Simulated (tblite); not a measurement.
Frequency calculation, with input and output: GeH2SCl

GeH2SCl, multiplicity 2, SMILES [SH][GeH][Cl], computed with GFN1-xTB, U-SCC (tblite 0.8.0).

The geometry was optimised with GFN1-xTB.

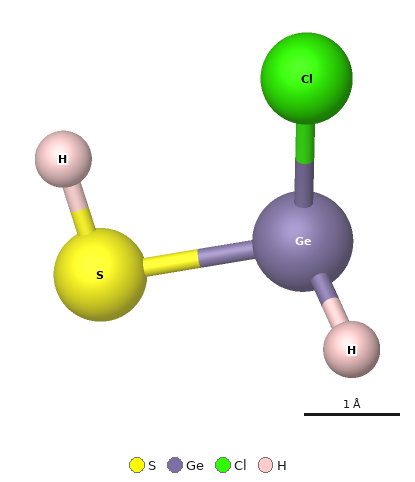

The structure as given in the input (ball-and-stick view, seen at a tilt). Sticks mark near contacts. Bond lengths as drawn: Cl–Ge 2.18 Å, Ge–H 1.50 Å, Ge–S 2.19 Å and H–S 1.32 Å.

Input file (script.py):
```python
import json
import numpy as np
from tblite.interface import Calculator
from tblite.interface import symbols_to_numbers
from ase.data import atomic_masses

symbols = list(map(str, np.loadtxt("geom.xyz", skiprows=2, usecols=0, dtype=str, ndmin=1)))
numbers = np.array(symbols_to_numbers(symbols))
positions = np.loadtxt("geom.xyz", skiprows=2, usecols=(1, 2, 3), ndmin=2) / 0.5291772

calc = Calculator("GFN1-xTB", numbers, positions, charge=0, uhf=1)
calc.set("verbosity", 0)
calc.set("accuracy", 0.01)
calc.add("spin-polarization", 1.0)
wfn = calc.singlepoint()
h = 0.005  # bohr
n = positions.size
H, D = np.zeros((n, n)), np.zeros((n, 3))
for a in range(n):
    g, d = [], []
    for sign in (1, -1):
        x = positions.ravel().copy()
        x[a] += sign * h
        calc.update(x.reshape(-1, 3))
        y = calc.singlepoint()
        g.append(y.get('gradient').ravel())
        d.append(y.get('dipole'))
    H[a], D[a] = (g[0] - g[1]) / (2 * h), (d[0] - d[1]) / (2 * h)
mass = np.repeat(atomic_masses[numbers], 3)
H = (H + H.T) / 2 / np.sqrt(np.outer(mass, mass))
# project out translations and rotations
com = positions - atomic_masses[numbers] @ positions / atomic_masses[numbers].sum()
T = [np.tile(v, len(numbers)) for v in np.eye(3)] + [np.cross(com, v).ravel() for v in np.eye(3)]
U, sv, _ = np.linalg.svd((np.array(T) * np.sqrt(mass)).T)
Q = U[:, (sv > 1e-3 * sv.max()).sum():]
w, V = np.linalg.eigh(Q.T @ H @ Q)
freq = np.sign(w) * np.sqrt(np.abs(w)) * 5140.487
inten = (((Q @ V).T / np.sqrt(mass)) @ D) ** 2
inten = inten.sum(axis=1) * 974.88
print(f"E = {wfn.get('energy'):.8f} Eh, max gradient {np.abs(wfn.get('gradient')).max():.2e} Eh/bohr")
print("mode   frequency/cm^-1   IR/(km/mol)")
for i, (v, s) in enumerate(zip(freq, inten), 1):
    print(f"{i:4d} {v:14.2f} {s:14.3f}")
zpe = freq[freq > 0].sum() / 2 / 219474.63
print(f"imaginary modes: {(freq < -10).sum()}, zero-point energy {zpe:.6f} Eh = {zpe * 27.211386:.4f} eV")
out = {k: np.asarray(wfn.get(k)).tolist() for k in ("energy", "gradient", "charges", "dipole", "orbital-energies", "orbital-occupations")}
out.update(symbols=symbols, positions=(positions * 0.529177210903).tolist(), frequencies=freq.tolist(), intensities=inten.tolist(), zpe=zpe)
json.dump(out, open("results.json", "w"))
```

File geom.xyz:
```
5
start geometry
S     -1.553997     0.191404     0.251271
Ge     0.453478    -0.656278     0.470160
Cl     1.517308     0.001840    -1.309998
H     -1.494350     0.336048    -1.054529
H      1.127462     0.053485     1.601495
```

Hardware: 1 thread of Intel Xeon @ 2.70GHz, 189 GiB of memory available, shared host.

Run as:
```bash
python script.py
```

Output:
```
E = -10.74550702 Eh, max gradient 6.74e-06 Eh/bohr
mode   frequency/cm^-1   IR/(km/mol)
   1         132.17         26.184
   2         158.10         27.028
   3         356.29        107.403
   4         423.41         49.411
   5         579.49         26.693
   6         620.35         57.747
   7         707.48         84.223
   8        2087.35        400.179
   9        2665.62        190.665
imaginary modes: 0, zero-point energy 0.017611 Eh = 0.4792 eV
```

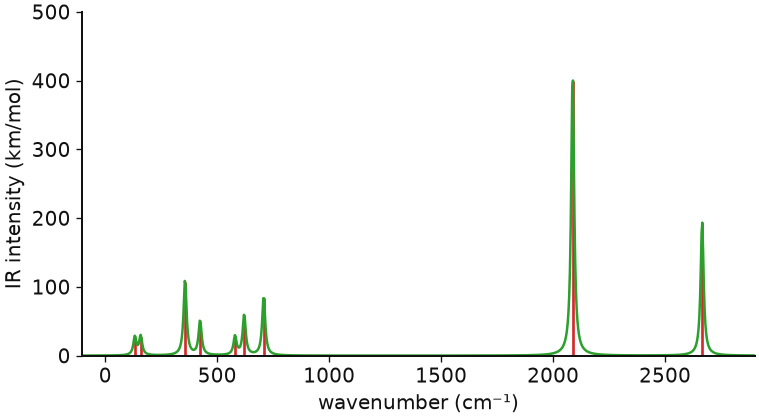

Harmonic infrared spectrum, unscaled: sticks (degenerate modes added up, dark ones marked on the axis) with a Lorentzian envelope of 16 cm⁻¹ full width, scaled to the tallest stick. 9 modes from 132 to 2666 cm⁻¹, none imaginary. The strongest line is at 2087 cm⁻¹ (400 km/mol). All modes, in cm⁻¹ (km/mol): 132 (26), 158 (27), 356 (107), 423 (49), 579 (27), 620 (58), 707 (84), 2087 (400), 2666 (191).

Results in brief:

- outcome: converged
- total energy: −10.745507 hartree
- basis functions: 31
- largest force: 0.000 eV/Å
- zero-point energy: 0.017611 hartree
- dipole moment: 1.45 D
- wavenumbers, lowest and highest: 132 and 2666 cm⁻¹
- peak memory: 0.067 GiB

Run time: the tblite run behind this (5 atoms in its input) needed 0.39 s of wall time on one thread of Intel Xeon at 2.7 GHz. The machine was shared, so the time is rough.
